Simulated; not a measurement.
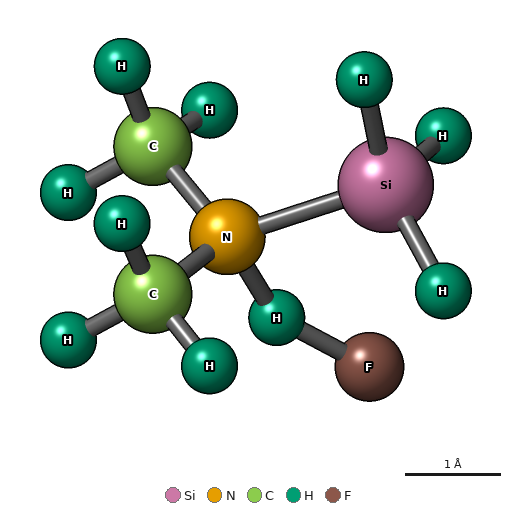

C$_{2}$H$_{10}$FNSi, before the constrained relaxation. A ball-and-stick model, seen from a free direction.

The reaction that was planned forms Si1–F9, N2–H8 and breaks Si1–N2, H8–F9 (atoms numbered from 1 in input order).

Method: RKS PBE0-D4/def2-SVP.

Input
```yaml
crystal:
  periodic: [false, false, false]
  atoms:
    - {symbol: Si, position_ang: [-0.509600, 1.527300, -0.106400]}
    - {symbol: N, position_ang: [0.125600, -0.158800, 0.118900]}
    - {symbol: C, position_ang: [-0.867700, -1.171700, 0.417700]}
    - {symbol: C, position_ang: [1.065300, -0.617600, -0.885400]}
    - {symbol: H, position_ang: [-1.319100, 1.455000, -1.336800]}
    - {symbol: H, position_ang: [-1.376900, 1.784300, 1.026000]}
    - {symbol: H, position_ang: [0.649300, 2.365300, -0.341200]}
    - {symbol: H, position_ang: [0.700400, 0.232100, 1.137300]}
    - {symbol: F, position_ang: [0.964400, 1.107900, 1.900200]}
    - {symbol: H, position_ang: [-1.512600, -0.820800, 1.219600]}
    - {symbol: H, position_ang: [-1.486500, -1.397400, -0.456500]}
    - {symbol: H, position_ang: [-0.381200, -2.094300, 0.741900]}
    - {symbol: H, position_ang: [0.569200, -0.806800, -1.842700]}
    - {symbol: H, position_ang: [1.833400, 0.137700, -1.034200]}
    - {symbol: H, position_ang: [1.546200, -1.542400, -0.558500]}
basis:
  gaussian: {orbitals: def2-SVP}
hamiltonian: {xc: pbe0, dispersion: d4}
relax: {f_tol: 0.04, max_steps: 150, escape_saddle: false, constraints: [{distance: [0, 8]}, {distance: [1, 7]}, {distance: [0, 1]}, {distance: [7, 8]}]}
```

Run as
```bash
dft run in.yaml --threads 8 --pin off --events-out ev --progress --plain --max-ram 19148MiB
```

### Predict the outcome.

Over 2 geometry steps the energy falls by 0.072 eV. The largest force component left free by the constraints goes from 0.52 to 0.025 eV/Å. The largest moves after the best rigid fit, 0.071 Å, are those of H6 and H7. By element the largest moves are H 0.071 Å, F 0.032 Å, Si 0.023 Å, N 0.023 Å, C 0.023 Å. Among the contacts that change: Si1–H5 1.475 → 1.507 Å, Si1–H6 1.449 → 1.481 Å, C3–H10 1.087 → 1.099 Å, N2–C3 1.450 → 1.459 Å. Among the angles between lasting bonds that change: N2–Si1–H6 106.1° → 109.7°, H6–Si1–H7 120.2° → 117.5°, C3–N2–C4 111.5° → 113.5°.

Step by step:

| step | E − E(0), eV | largest force component, eV/Å |
| --- | --- | --- |
| 0 | 0.0000 | 0.5244 |
| 1 | -0.0673 | 0.1418 |
| 2 | -0.0717 | 0.0253 |

The structure at the end:

```xyz
15

Si   -0.4971    1.5111   -0.0948
N     0.1275   -0.1812    0.1123
C    -0.8843   -1.1834    0.4289
C     1.0845   -0.6190   -0.8981
H    -1.3255    1.4435   -1.3513
H    -1.4103    1.8469    1.0220
H     0.6327    2.4325   -0.3564
H     0.6959    0.2257    1.1280
F     0.9781    1.0801    1.9085
H    -1.5089   -0.8273    1.2605
H    -1.5330   -1.4037   -0.4367
H    -0.3958   -2.1185    0.7455
H     0.6031   -0.7906   -1.8766
H     1.8701    0.1409   -1.0161
H     1.5632   -1.5572   -0.5758
```

The end point in the same view:

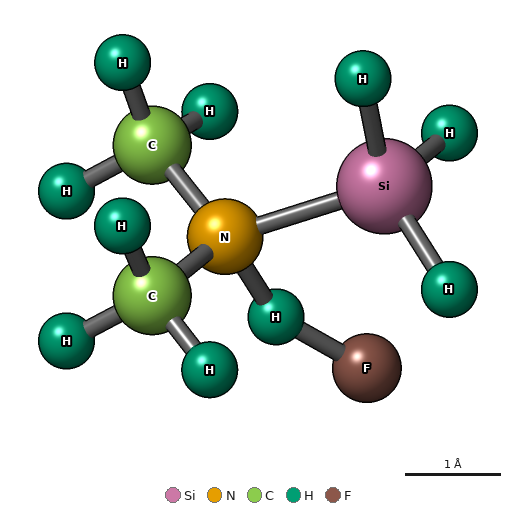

The PBE0-D4/def2-SVP run behind this (15 atoms in its input) needed 5.5 s on 8 threads of AMD EPYC 7B13. The host was shared, and the program was a development build.
